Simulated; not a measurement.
**BrH5O2Si2: density, localisation and related maps**

The calculation's input:

```
crystal:
  periodic: [false, false, false]
  atoms:
    - {symbol: Br, position_ang: [0.694863, 1.840071, -0.299863]}
    - {symbol: O, position_ang: [1.101539, -0.225152, -2.704189]}
    - {symbol: O, position_ang: [0.577525, -1.291847, -0.267795]}
    - {symbol: Si, position_ang: [0.228133, -0.088276, -1.321163]}
    - {symbol: Si, position_ang: [0.850726, -1.805834, 1.291802]}
    - {symbol: H, position_ang: [2.059947, -0.164162, -2.644583]}
    - {symbol: H, position_ang: [-1.192990, -0.102158, -1.710679]}
    - {symbol: H, position_ang: [1.091664, -0.633681, 2.181873]}
    - {symbol: H, position_ang: [2.046026, -2.695250, 1.289497]}
    - {symbol: H, position_ang: [-0.339190, -2.566056, 1.769433]}
basis:
  gaussian:
    orbitals: def2-SVPD
hamiltonian:
  xc: {name: PBE0}
output: {forces: true, orbitals: {seedname: orbitals}}
```

Command:

```sh
dft run input.yaml --threads 2 --pin off --max-ram 4350MiB --events-out events.jsonl --progress --plain --runs-dir runs
```

Geometry: PBE0-D3(BJ)/def2-SVP.

Theory: isolated molecule in a Gaussian basis; Kohn-Sham density functional theory, functional PBE0.

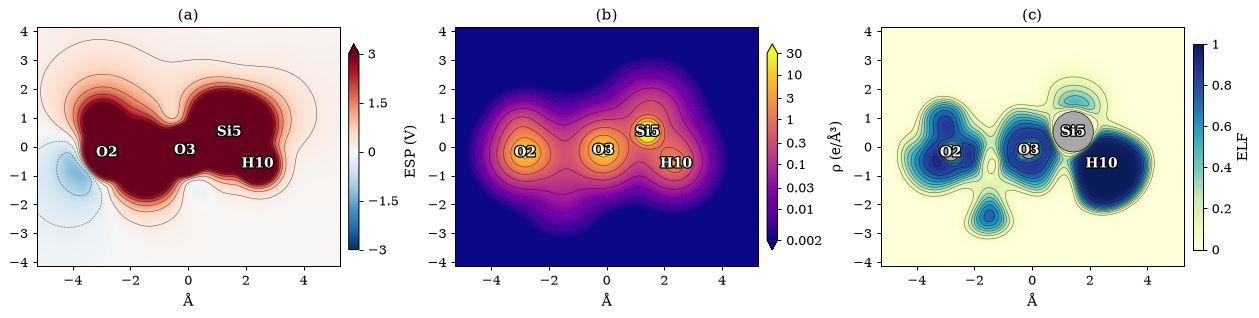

Figure 1. (a) molecular electrostatic potential; (b) total electron density; (c) electron localisation function on the plane of atoms O3, Si5 and H10. Grey discs cover the atomic cores in the ELF map.

Q: Describe what can be read from this map.

A:
- The section cuts through O, Si and H sites.
- Si–O (1.66 Å): ρ at the midpoint is about 1 e/Å³; the ELF peaks at about 0.85 between the atoms: a polar covalent bond.
- Si–H (1.49 Å): the density is about 0.78 e/Å³ at the midpoint; the ELF climbs to about 1 towards the hydrogen, as it does in any bond to H.
- The ELF also peaks beside O3 and O2, away from the bonds: lone-pair regions.
- In this plane, outside the dense part of the molecule, the potential is most negative (−1.3 V) near O2.

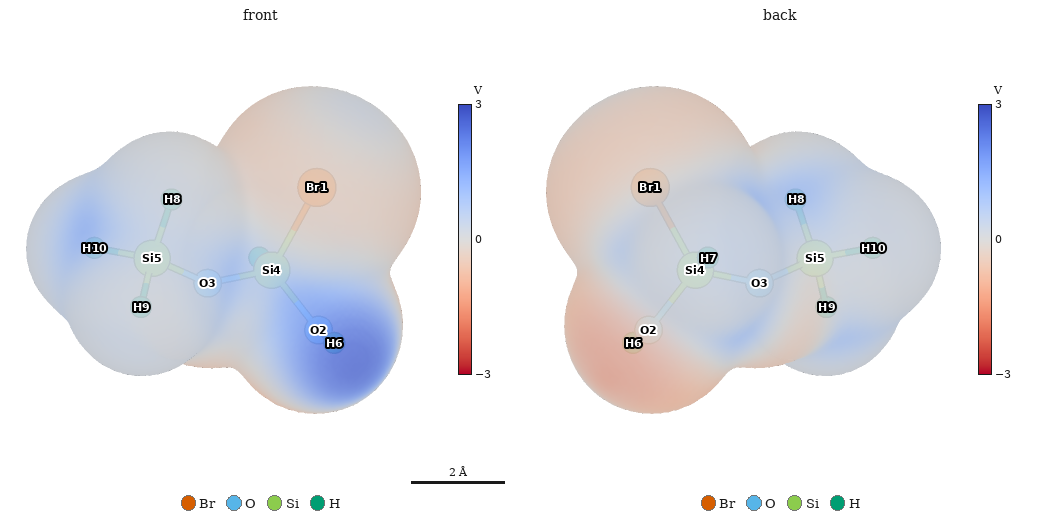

Figure 2. The molecular electrostatic potential painted on the density surface at 0.001 e/bohr³, seen from the front and from behind; the colour scale runs from red (negative) to blue (positive).

Q: Which sites attract a positive test charge, and which a negative one?

A: A positive charge is drawn to the negative regions and a negative charge to the positive ones. The most negative region (about −1.0 V) lies over O2, the most positive (about +2.2 V) over H6. Br1 shows a σ-hole: about +0.2 V at the tip opposite its bond, against about −0.3 V on its flanks.

Q: How polar is the molecule by this calculation?

A: Its dipole moment is 1.34 D.

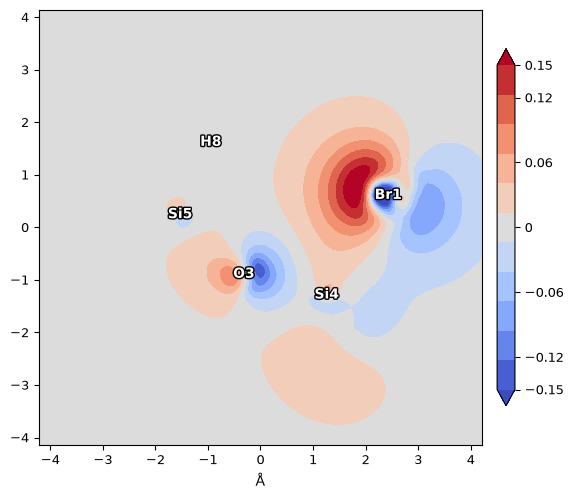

Figure 3. The HOMO−1 on the plane of atoms O3, Si5 and H8 (values in Å⁻³ᐟ²; the overall sign is arbitrary).

Q: Describe this orbital and give its energy.

A: Its weight (Hirshfeld) is mainly on Br1 (about 85 %); largely a lone pair of Br1. Its energy is −8.67 eV.

Cost: the run behind this (10 atoms in its input) took 27 s of wall time on 2 threads of AMD EPYC (Zen 3). The host was shared, and the program was a development build.
